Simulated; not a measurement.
## WH$_{4}$Cl$_{2}$O$_{3}$: molecular dynamics (part 1 of 5)

System: WH$_{4}$Cl$_{2}$O$_{3}$.
Method: RKS PBE0-D4/def2-SVP.

It belongs to a series of runs on one base structure; here: dynamics from the highest image of the converged band. Figures and captions count atoms from 1; the log counts them from 0 in places.

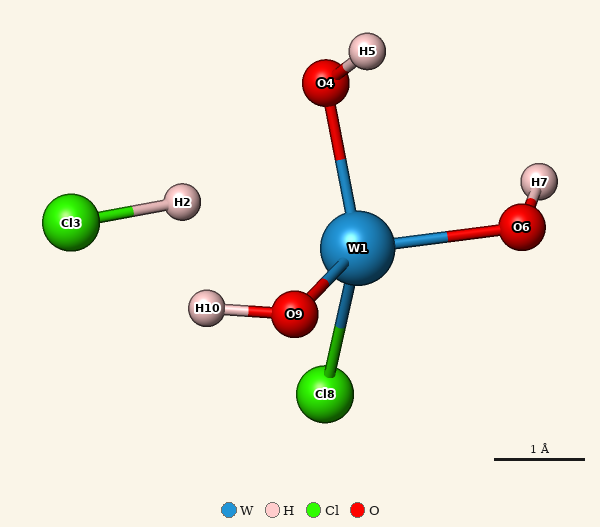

The input geometry (ball-and-stick view, seen at a tilt; atoms are numbered from 1 in the order of the input). Sticks mark near contacts.

### Key numbers

- outcome: finished
- mean temperature over the second half: 51 K
- trajectory: 200 steps, 100 fs
- ensemble: nve
- temperature in the input: 100.0 K
- time step: 0.5 fs
- potential energy (last step): −33052.8977 eV
- mean-field energy (last step): −33052.6345 eV
- largest force (length of the vector) (last step): 0.610 eV/Å
- hardware: 4 threads of Arm Neoverse V1, 24 GiB of memory available, shared host
- wall time: 11 min (CPU time 41 min)
- peak memory: 0.36 GiB

### Notes

So short a trajectory is not equilibrated.

### The input
```yaml
crystal:
  periodic: [false, false, false]
  atoms:
    - { symbol: W, position_ang: [-0.525299, -0.047632, -0.255139] }
    - { symbol: H, position_ang: [1.296456, 0.182431, 0.945513] }
    - { symbol: Cl, position_ang: [2.5735, 0.357278, 0.499778] }
    - { symbol: O, position_ang: [-0.411318, 1.723787, 0.39365] }
    - { symbol: H, position_ang: [-0.880743, 2.35922, -0.179231] }
    - { symbol: O, position_ang: [-2.378925, -0.183931, -0.037282] }
    - { symbol: H, position_ang: [-2.67148, -0.147226, 0.894867] }
    - { symbol: Cl, position_ang: [-0.014784, -2.177296, 0.406479] }
    - { symbol: O, position_ang: [0.335865, 0.129557, -1.908485] }
    - { symbol: H, position_ang: [1.294425, 0.297009, -1.802249] }
basis:
  gaussian: { orbitals: def2-SVP }
hamiltonian:
  xc: pbe0
  dispersion: d4
md:
  timestep: 0.5
  n_steps: 200
  ensemble: nve
  temperature: 100.0
  initial_velocities: maxwell_boltzmann
  seed: 7800
```

Command:
```bash
dft run input.yaml --threads 4 --pin off --max-ram 5120MiB --backend cpu --events-out ev --progress --plain --runs-dir out
```

### What the program printed
```
Engine: dft, aarch64-unknown-linux-gnu
Functional definition: PBE0
  parameter a = 0.25
  parameter kappa = 0.804
  parameter beta = 0.06672455060314922
  exchange = (1 - a)*pbe_x(kappa = kappa, mu = beta*pi^2/3) + a*exact_x
  correlation = pbe_c(beta = beta)
1333 factors; integrals over basis functions are off by at most 2.1e-4 eV
mean field evaluation 1: about -33041.0416 eV, gradient 8.0e1 eV
mean field evaluation 2: about -32962.6451 eV, gradient 2.2e2 eV
mean field evaluation 4: about -33052.1543 eV, gradient 1.4e1 eV
mean field evaluation 8: about -33052.6923 eV, gradient 8.4e-1 eV
mean field evaluation 16: about -33052.6942 eV, gradient 2.0e-3 eV
mean field -33052.69418524 eV, -1214.6641073869 hartree, gradient 8.7e-5 eV, S^2 0.000000; 0 other end points of the search recorded, 0 dependent functions left out
the calculation of the forces begins
reference -33052.69423798 eV, -1214.6641093249 hartree; 38, 38 occupied and 92, 92 virtual orbitals, 1333 factors
md step     0: t =     0.00 fs  T =   100.0 K  F+E_penalty+E_count = -33052.95494958 eV  E_kin = 0.103408 eV  conserved = -33052.85154158 eV  (37 SCF iters)
these checks for a lower state are left out or cut short: starts, cluster_reference, orbital_swaps, neighbouring_geometries, increment
1333 factors; integrals over basis functions are off by at most 2.1e-4 eV
mean field -33052.69320185 eV, -1214.6640712477 hartree, gradient 1.9e-5 eV, S^2 0.000000; 0 other end points of the search recorded, 0 dependent functions left out
the calculation of the forces begins
reference -33052.69325459 eV, -1214.6640731859 hartree; 38, 38 occupied and 92, 92 virtual orbitals, 1333 factors
md step     1: t =     0.50 fs  T =    99.1 K  F+E_penalty+E_count = -33052.95400533 eV  E_kin = 0.102478 eV  conserved = -33052.85152685 eV  (42 SCF iters, 7 dispersion substeps)
[... from here on the SCF iterations and repeated set-up lines of each step are left out, up to the last step ...]
md step     2: t =     1.00 fs  T =    96.5 K  F+E_penalty+E_count = -33052.95127546 eV  E_kin = 0.099793 eV  conserved = -33052.85148255 eV  (42 SCF iters, 7 dispersion substeps)
md step     3: t =     1.50 fs  T =    92.9 K  F+E_penalty+E_count = -33052.94745609 eV  E_kin = 0.096028 eV  conserved = -33052.85142843 eV  (42 SCF iters, 7 dispersion substeps)
md step     4: t =     2.00 fs  T =    89.0 K  F+E_penalty+E_count = -33052.94339150 eV  E_kin = 0.092002 eV  conserved = -33052.85138963 eV  (42 SCF iters, 7 dispersion substeps)
md step     5: t =     2.50 fs  T =    85.4 K  F+E_penalty+E_count = -33052.93968720 eV  E_kin = 0.088304 eV  conserved = -33052.85138310 eV  (41 SCF iters, 7 dispersion substeps)
md step     6: t =     3.00 fs  T =    82.2 K  F+E_penalty+E_count = -33052.93645319 eV  E_kin = 0.085046 eV  conserved = -33052.85140735 eV  (41 SCF iters, 7 dispersion substeps)
md step     7: t =     3.50 fs  T =    79.2 K  F+E_penalty+E_count = -33052.93332355 eV  E_kin = 0.081879 eV  conserved = -33052.85144460 eV  (42 SCF iters, 7 dispersion substeps)
md step     8: t =     4.00 fs  T =    75.7 K  F+E_penalty+E_count = -33052.92972683 eV  E_kin = 0.078255 eV  conserved = -33052.85147158 eV  (42 SCF iters, 7 dispersion substeps)
md step     9: t =     4.50 fs  T =    71.3 K  F+E_penalty+E_count = -33052.92524045 eV  E_kin = 0.073767 eV  conserved = -33052.85147301 eV  (42 SCF iters, 7 dispersion substeps)
md step    10: t =     5.00 fs  T =    66.1 K  F+E_penalty+E_count = -33052.91983420 eV  E_kin = 0.068387 eV  conserved = -33052.85144701 eV  (42 SCF iters, 7 dispersion substeps)
md step    11: t =     5.50 fs  T =    60.4 K  F+E_penalty+E_count = -33052.91390473 eV  E_kin = 0.062501 eV  conserved = -33052.85140404 eV  (42 SCF iters, 7 dispersion substeps)
md step    12: t =     6.00 fs  T =    54.9 K  F+E_penalty+E_count = -33052.90811709 eV  E_kin = 0.056756 eV  conserved = -33052.85136069 eV  (42 SCF iters, 7 dispersion substeps)
md step    13: t =     6.50 fs  T =    50.1 K  F+E_penalty+E_count = -33052.90314662 eV  E_kin = 0.051814 eV  conserved = -33052.85133273 eV  (42 SCF iters, 7 dispersion substeps)
md step    14: t =     7.00 fs  T =    46.5 K  F+E_penalty+E_count = -33052.89943016 eV  E_kin = 0.048100 eV  conserved = -33052.85132974 eV  (42 SCF iters, 7 dispersion substeps)
md step    15: t =     7.50 fs  T =    44.2 K  F+E_penalty+E_count = -33052.89701423 eV  E_kin = 0.045662 eV  conserved = -33052.85135201 eV  (42 SCF iters, 7 dispersion substeps)
md step    16: t =     8.00 fs  T =    42.7 K  F+E_penalty+E_count = -33052.89555117 eV  E_kin = 0.044161 eV  conserved = -33052.85139004 eV  (43 SCF iters, 7 dispersion substeps)
md step    17: t =     8.50 fs  T =    41.6 K  F+E_penalty+E_count = -33052.89445040 eV  E_kin = 0.043023 eV  conserved = -33052.85142718 eV  (38 SCF iters, 7 dispersion substeps)
md step    18: t =     9.00 fs  T =    40.3 K  F+E_penalty+E_count = -33052.89313985 eV  E_kin = 0.041694 eV  conserved = -33052.85144542 eV  (33 SCF iters, 7 dispersion substeps)
md step    19: t =     9.50 fs  T =    38.6 K  F+E_penalty+E_count = -33052.89134210 eV  E_kin = 0.039908 eV  conserved = -33052.85143455 eV  (33 SCF iters, 7 dispersion substeps)
md step    20: t =    10.00 fs  T =    36.6 K  F+E_penalty+E_count = -33052.88923503 eV  E_kin = 0.037838 eV  conserved = -33052.85139728 eV  (33 SCF iters, 7 dispersion substeps)
md step    21: t =    10.50 fs  T =    34.9 K  F+E_penalty+E_count = -33052.88740180 eV  E_kin = 0.036051 eV  conserved = -33052.85135086 eV  (33 SCF iters, 7 dispersion substeps)
md step    22: t =    11.00 fs  T =    34.1 K  F+E_penalty+E_count = -33052.88656238 eV  E_kin = 0.035244 eV  conserved = -33052.85131881 eV  (33 SCF iters, 7 dispersion substeps)
md step    23: t =    11.50 fs  T =    34.7 K  F+E_penalty+E_count = -33052.88721282 eV  E_kin = 0.035895 eV  conserved = -33052.85131779 eV  (33 SCF iters, 7 dispersion substeps)
md step    24: t =    12.00 fs  T =    36.8 K  F+E_penalty+E_count = -33052.88937074 eV  E_kin = 0.038023 eV  conserved = -33052.85134787 eV  (41 SCF iters, 7 dispersion substeps)
md step    25: t =    12.50 fs  T =    39.8 K  F+E_penalty+E_count = -33052.89257274 eV  E_kin = 0.041180 eV  conserved = -33052.85139313 eV  (41 SCF iters, 7 dispersion substeps)
md step    26: t =    13.00 fs  T =    43.2 K  F+E_penalty+E_count = -33052.89611499 eV  E_kin = 0.044683 eV  conserved = -33052.85143185 eV  (41 SCF iters, 7 dispersion substeps)
md step    27: t =    13.50 fs  T =    46.4 K  F+E_penalty+E_count = -33052.89938617 eV  E_kin = 0.047938 eV  conserved = -33052.85144843 eV  (41 SCF iters, 7 dispersion substeps)
md step    28: t =    14.00 fs  T =    49.0 K  F+E_penalty+E_count = -33052.90211118 eV  E_kin = 0.050671 eV  conserved = -33052.85143992 eV  (41 SCF iters, 7 dispersion substeps)
md step    29: t =    14.50 fs  T =    51.2 K  F+E_penalty+E_count = -33052.90440355 eV  E_kin = 0.052989 eV  conserved = -33052.85141490 eV  (41 SCF iters, 7 dispersion substeps)
md step    30: t =    15.00 fs  T =    53.4 K  F+E_penalty+E_count = -33052.90663655 eV  E_kin = 0.055249 eV  conserved = -33052.85138800 eV  (41 SCF iters, 7 dispersion substeps)
md step    31: t =    15.50 fs  T =    55.9 K  F+E_penalty+E_count = -33052.90921584 eV  E_kin = 0.057842 eV  conserved = -33052.85137369 eV  (41 SCF iters, 7 dispersion substeps)
md step    32: t =    16.00 fs  T =    59.0 K  F+E_penalty+E_count = -33052.91235367 eV  E_kin = 0.060973 eV  conserved = -33052.85138102 eV  (41 SCF iters, 7 dispersion substeps)
md step    33: t =    16.50 fs  T =    62.4 K  F+E_penalty+E_count = -33052.91592732 eV  E_kin = 0.064517 eV  conserved = -33052.85141013 eV  (41 SCF iters, 7 dispersion substeps)
md step    34: t =    17.00 fs  T =    65.8 K  F+E_penalty+E_count = -33052.91947398 eV  E_kin = 0.068021 eV  conserved = -33052.85145255 eV  (41 SCF iters, 7 dispersion substeps)
md step    35: t =    17.50 fs  T =    68.5 K  F+E_penalty+E_count = -33052.92233056 eV  E_kin = 0.070838 eV  conserved = -33052.85149230 eV  (41 SCF iters, 7 dispersion substeps)
md step    36: t =    18.00 fs  T =    70.0 K  F+E_penalty+E_count = -33052.92388499 eV  E_kin = 0.072373 eV  conserved = -33052.85151207 eV  (41 SCF iters, 7 dispersion substeps)
md step    37: t =    18.50 fs  T =    70.0 K  F+E_penalty+E_count = -33052.92384639 eV  E_kin = 0.072346 eV  conserved = -33052.85150069 eV  (38 SCF iters, 7 dispersion substeps)
md step    38: t =    19.00 fs  T =    68.6 K  F+E_penalty+E_count = -33052.92241079 eV  E_kin = 0.070950 eV  conserved = -33052.85146069 eV  (41 SCF iters, 7 dispersion substeps)
md step    39: t =    19.50 fs  T =    66.5 K  F+E_penalty+E_count = -33052.92021450 eV  E_kin = 0.068805 eV  conserved = -33052.85140936 eV  (41 SCF iters, 7 dispersion substeps)
md step    40: t =    20.00 fs  T =    64.5 K  F+E_penalty+E_count = -33052.91806255 eV  E_kin = 0.066691 eV  conserved = -33052.85137110 eV  (42 SCF iters, 7 dispersion substeps)
md step    41: t =    20.50 fs  T =    63.0 K  F+E_penalty+E_count = -33052.91655265 eV  E_kin = 0.065189 eV  conserved = -33052.85136406 eV  (41 SCF iters, 7 dispersion substeps)
md step    42: t =    21.00 fs  T =    62.3 K  F+E_penalty+E_count = -33052.91579942 eV  E_kin = 0.064410 eV  conserved = -33052.85138913 eV  (40 SCF iters, 7 dispersion substeps)
md step    43: t =    21.50 fs  T =    61.9 K  F+E_penalty+E_count = -33052.91541908 eV  E_kin = 0.063989 eV  conserved = -33052.85143015 eV  (40 SCF iters, 7 dispersion substeps)
md step    44: t =    22.00 fs  T =    61.2 K  F+E_penalty+E_count = -33052.91477482 eV  E_kin = 0.063311 eV  conserved = -33052.85146417 eV  (41 SCF iters, 7 dispersion substeps)
md step    45: t =    22.50 fs  T =    59.8 K  F+E_penalty+E_count = -33052.91332969 eV  E_kin = 0.061855 eV  conserved = -33052.85147426 eV  (41 SCF iters, 7 dispersion substeps)
md step    46: t =    23.00 fs  T =    57.5 K  F+E_penalty+E_count = -33052.91091279 eV  E_kin = 0.059456 eV  conserved = -33052.85145673 eV  (40 SCF iters, 7 dispersion substeps)
md step    47: t =    23.50 fs  T =    54.5 K  F+E_penalty+E_count = -33052.90778391 eV  E_kin = 0.056364 eV  conserved = -33052.85142035 eV  (41 SCF iters, 7 dispersion substeps)
md step    48: t =    24.00 fs  T =    51.4 K  F+E_penalty+E_count = -33052.90450087 eV  E_kin = 0.053120 eV  conserved = -33052.85138102 eV  (42 SCF iters, 7 dispersion substeps)
md step    49: t =    24.50 fs  T =    48.7 K  F+E_penalty+E_count = -33052.90167307 eV  E_kin = 0.050318 eV  conserved = -33052.85135482 eV  (42 SCF iters, 7 dispersion substeps)
md step    50: t =    25.00 fs  T =    46.8 K  F+E_penalty+E_count = -33052.89970912 eV  E_kin = 0.048357 eV  conserved = -33052.85135211 eV  (41 SCF iters, 7 dispersion substeps)
md step    51: t =    25.50 fs  T =    45.7 K  F+E_penalty+E_count = -33052.89865110 eV  E_kin = 0.047277 eV  conserved = -33052.85137433 eV  (41 SCF iters, 7 dispersion substeps)
md step    52: t =    26.00 fs  T =    45.2 K  F+E_penalty+E_count = -33052.89815365 eV  E_kin = 0.046741 eV  conserved = -33052.85141257 eV  (42 SCF iters, 7 dispersion substeps)
md step    53: t =    26.50 fs  T =    44.7 K  F+E_penalty+E_count = -33052.89762561 eV  E_kin = 0.046176 eV  conserved = -33052.85144991 eV  (42 SCF iters, 7 dispersion substeps)
md step    54: t =    27.00 fs  T =    43.5 K  F+E_penalty+E_count = -33052.89649533 eV  E_kin = 0.045028 eV  conserved = -33052.85146758 eV  (43 SCF iters, 7 dispersion substeps)
md step    55: t =    27.50 fs  T =    41.6 K  F+E_penalty+E_count = -33052.89450070 eV  E_kin = 0.043047 eV  conserved = -33052.85145377 eV  (43 SCF iters, 7 dispersion substeps)
md step    56: t =    28.00 fs  T =    39.1 K  F+E_penalty+E_count = -33052.89186677 eV  E_kin = 0.040456 eV  conserved = -33052.85141127 eV  (39 SCF iters, 7 dispersion substeps)
md step    57: t =    28.50 fs  T =    36.6 K  F+E_penalty+E_count = -33052.88925723 eV  E_kin = 0.037899 eV  conserved = -33052.85135847 eV  (43 SCF iters, 7 dispersion substeps)
md step    58: t =    29.00 fs  T =    35.0 K  F+E_penalty+E_count = -33052.88748937 eV  E_kin = 0.036169 eV  conserved = -33052.85132079 eV  (43 SCF iters, 7 dispersion substeps)
md step    59: t =    29.50 fs  T =    34.6 K  F+E_penalty+E_count = -33052.88714533 eV  E_kin = 0.035829 eV  conserved = -33052.85131630 eV  (43 SCF iters, 7 dispersion substeps)
md step    60: t =    30.00 fs  T =    35.7 K  F+E_penalty+E_count = -33052.88829593 eV  E_kin = 0.036950 eV  conserved = -33052.85134551 eV  (43 SCF iters, 7 dispersion substeps)
md step    61: t =    30.50 fs  T =    37.8 K  F+E_penalty+E_count = -33052.89049563 eV  E_kin = 0.039104 eV  conserved = -33052.85139120 eV  (43 SCF iters, 7 dispersion substeps)
md step    62: t =    31.00 fs  T =    40.2 K  F+E_penalty+E_count = -33052.89304117 eV  E_kin = 0.041611 eV  conserved = -33052.85143013 eV  (42 SCF iters, 7 dispersion substeps)
md step    63: t =    31.50 fs  T =    42.4 K  F+E_penalty+E_count = -33052.89532765 eV  E_kin = 0.043882 eV  conserved = -33052.85144573 eV  (43 SCF iters, 7 dispersion substeps)
md step    64: t =    32.00 fs  T =    44.2 K  F+E_penalty+E_count = -33052.89710640 eV  E_kin = 0.045671 eV  conserved = -33052.85143513 eV  (42 SCF iters, 7 dispersion substeps)
md step    65: t =    32.50 fs  T =    45.6 K  F+E_penalty+E_count = -33052.89853597 eV  E_kin = 0.047128 eV  conserved = -33052.85140766 eV  (43 SCF iters, 7 dispersion substeps)
md step    66: t =    33.00 fs  T =    47.1 K  F+E_penalty+E_count = -33052.90003989 eV  E_kin = 0.048661 eV  conserved = -33052.85137904 eV  (42 SCF iters, 7 dispersion substeps)
md step    67: t =    33.50 fs  T =    49.0 K  F+E_penalty+E_count = -33052.90206164 eV  E_kin = 0.050697 eV  conserved = -33052.85136443 eV  (42 SCF iters, 7 dispersion substeps)
md step    68: t =    34.00 fs  T =    51.7 K  F+E_penalty+E_count = -33052.90482593 eV  E_kin = 0.053453 eV  conserved = -33052.85137288 eV  (43 SCF iters, 7 dispersion substeps)
md step    69: t =    34.50 fs  T =    54.9 K  F+E_penalty+E_count = -33052.90819579 eV  E_kin = 0.056792 eV  conserved = -33052.85140418 eV  (43 SCF iters, 7 dispersion substeps)
md step    70: t =    35.00 fs  T =    58.2 K  F+E_penalty+E_count = -33052.91167853 eV  E_kin = 0.060230 eV  conserved = -33052.85144817 eV  (43 SCF iters, 7 dispersion substeps)
md step    71: t =    35.50 fs  T =    61.0 K  F+E_penalty+E_count = -33052.91458837 eV  E_kin = 0.063101 eV  conserved = -33052.85148759 eV  (43 SCF iters, 7 dispersion substeps)
md step    72: t =    36.00 fs  T =    62.7 K  F+E_penalty+E_count = -33052.91631812 eV  E_kin = 0.064813 eV  conserved = -33052.85150464 eV  (43 SCF iters, 7 dispersion substeps)
md step    73: t =    36.50 fs  T =    63.0 K  F+E_penalty+E_count = -33052.91661458 eV  E_kin = 0.065125 eV  conserved = -33052.85148965 eV  (42 SCF iters, 7 dispersion substeps)
md step    74: t =    37.00 fs  T =    62.2 K  F+E_penalty+E_count = -33052.91572295 eV  E_kin = 0.064275 eV  conserved = -33052.85144791 eV  (43 SCF iters, 7 dispersion substeps)
md step    75: t =    37.50 fs  T =    60.8 K  F+E_penalty+E_count = -33052.91429930 eV  E_kin = 0.062900 eV  conserved = -33052.85139935 eV  (39 SCF iters, 7 dispersion substeps)
md step    76: t =    38.00 fs  T =    59.7 K  F+E_penalty+E_count = -33052.91310144 eV  E_kin = 0.061733 eV  conserved = -33052.85136892 eV  (42 SCF iters, 7 dispersion substeps)
md step    77: t =    38.50 fs  T =    59.2 K  F+E_penalty+E_count = -33052.91260710 eV  E_kin = 0.061235 eV  conserved = -33052.85137223 eV  (41 SCF iters, 7 dispersion substeps)
md step    78: t =    39.00 fs  T =    59.3 K  F+E_penalty+E_count = -33052.91277538 eV  E_kin = 0.061369 eV  conserved = -33052.85140626 eV  (42 SCF iters, 7 dispersion substeps)
md step    79: t =    39.50 fs  T =    59.6 K  F+E_penalty+E_count = -33052.91309027 eV  E_kin = 0.061638 eV  conserved = -33052.85145193 eV  (42 SCF iters, 7 dispersion substeps)
md step    80: t =    40.00 fs  T =    59.3 K  F+E_penalty+E_count = -33052.91284972 eV  E_kin = 0.061364 eV  conserved = -33052.85148604 eV  (42 SCF iters, 7 dispersion substeps)
md step    81: t =    40.50 fs  T =    58.0 K  F+E_penalty+E_count = -33052.91152153 eV  E_kin = 0.060028 eV  conserved = -33052.85149378 eV  (42 SCF iters, 7 dispersion substeps)
md step    82: t =    41.00 fs  T =    55.6 K  F+E_penalty+E_count = -33052.90897695 eV  E_kin = 0.057503 eV  conserved = -33052.85147423 eV  (42 SCF iters, 7 dispersion substeps)
md step    83: t =    41.50 fs  T =    52.3 K  F+E_penalty+E_count = -33052.90551251 eV  E_kin = 0.054075 eV  conserved = -33052.85143781 eV  (42 SCF iters, 7 dispersion substeps)
md step    84: t =    42.00 fs  T =    48.6 K  F+E_penalty+E_count = -33052.90169092 eV  E_kin = 0.050291 eV  conserved = -33052.85140027 eV  (41 SCF iters, 7 dispersion substeps)
md step    85: t =    42.50 fs  T =    45.2 K  F+E_penalty+E_count = -33052.89809675 eV  E_kin = 0.046721 eV  conserved = -33052.85137584 eV  (42 SCF iters, 7 dispersion substeps)
md step    86: t =    43.00 fs  T =    42.3 K  F+E_penalty+E_count = -33052.89511191 eV  E_kin = 0.043739 eV  conserved = -33052.85137253 eV  (42 SCF iters, 7 dispersion substeps)
md step    87: t =    43.50 fs  T =    40.0 K  F+E_penalty+E_count = -33052.89278862 eV  E_kin = 0.041399 eV  conserved = -33052.85138966 eV  (42 SCF iters, 7 dispersion substeps)
md step    88: t =    44.00 fs  T =    38.1 K  F+E_penalty+E_count = -33052.89086177 eV  E_kin = 0.039444 eV  conserved = -33052.85141759 eV  (43 SCF iters, 7 dispersion substeps)
md step    89: t =    44.50 fs  T =    36.2 K  F+E_penalty+E_count = -33052.88890180 eV  E_kin = 0.037461 eV  conserved = -33052.85144072 eV  (42 SCF iters, 7 dispersion substeps)
md step    90: t =    45.00 fs  T =    34.0 K  F+E_penalty+E_count = -33052.88655935 eV  E_kin = 0.035116 eV  conserved = -33052.85144363 eV  (43 SCF iters, 7 dispersion substeps)
md step    91: t =    45.50 fs  T =    31.3 K  F+E_penalty+E_count = -33052.88380261 eV  E_kin = 0.032383 eV  conserved = -33052.85141915 eV  (42 SCF iters, 7 dispersion substeps)
md step    92: t =    46.00 fs  T =    28.7 K  F+E_penalty+E_count = -33052.88102283 eV  E_kin = 0.029648 eV  conserved = -33052.85137435 eV  (42 SCF iters, 7 dispersion substeps)
md step    93: t =    46.50 fs  T =    26.7 K  F+E_penalty+E_count = -33052.87892054 eV  E_kin = 0.027591 eV  conserved = -33052.85132913 eV  (42 SCF iters, 7 dispersion substeps)
md step    94: t =    47.00 fs  T =    26.0 K  F+E_penalty+E_count = -33052.87819579 eV  E_kin = 0.026889 eV  conserved = -33052.85130669 eV  (38 SCF iters, 7 dispersion substeps)
md step    95: t =    47.50 fs  T =    27.0 K  F+E_penalty+E_count = -33052.87919409 eV  E_kin = 0.027874 eV  conserved = -33052.85131970 eV  (42 SCF iters, 7 dispersion substeps)
md step    96: t =    48.00 fs  T =    29.4 K  F+E_penalty+E_count = -33052.88171341 eV  E_kin = 0.030351 eV  conserved = -33052.85136240 eV  (41 SCF iters, 7 dispersion substeps)
md step    97: t =    48.50 fs  T =    32.6 K  F+E_penalty+E_count = -33052.88508997 eV  E_kin = 0.033675 eV  conserved = -33052.85141461 eV  (41 SCF iters, 7 dispersion substeps)
md step    98: t =    49.00 fs  T =    35.8 K  F+E_penalty+E_count = -33052.88850671 eV  E_kin = 0.037053 eV  conserved = -33052.85145352 eV  (41 SCF iters, 7 dispersion substeps)
```
